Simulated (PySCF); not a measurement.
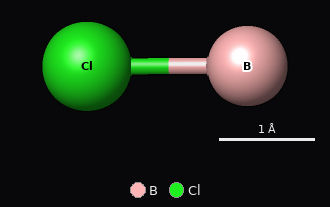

Fig. 1: The input geometry (ball-and-stick view, seen on its broad side). Bond lengths as drawn: B–Cl 1.70 Å.

**BCl (charge −1): single-point calculation**

System: BCl, charge −1, multiplicity 3.
Method: UHF/sbkjc, eomee (PySCF 2.14.0).

The input
```python
from pyscf import gto, scf, cc

mol = gto.M(
    atom='B 0 0 0; Cl 0 0 1.697',
    basis='sbkjc',
    ecp={'B': 'sbkjc', 'Cl': 'sbkjc'},
    charge=-1,
    spin=2,
    verbose=4,
)
mf = scf.UHF(mol)
mf.kernel()
mycc = cc.CCSD(mf)
mycc.kernel()
e = mycc.eeccsd(nroots=5)[0]
print('roots (eV) =', (e*27.211386).round(3))
mf.dip_moment()
print('orbital energies (hartree):', [e[max(0, n-3):n+3].round(4) for e, n in zip(mf.mo_energy, mol.nelec)])
```

Command:
```bash
OMP_NUM_THREADS=1 python input.py
```

Output
```
RuntimeError: Electron number 11 and spin 2 are not consistent
Note mol.spin = 2S = Nalpha - Nbeta, not 2S+1
```

Outcome

| quantity | value |
| --- | --- |
| outcome | refused by the program |
| hardware | 1 CPU thread, shared host |

Some settings of this run were drawn to be unusual or wrong. The program refused the input: “Electron number 11 and spin 2 are not consistent”

Run time: the PySCF run behind this (2 atoms in its input) lasted 0.47 s of wall time on one thread of Arm Neoverse V2. The machine was shared with other jobs, which can slow a run.
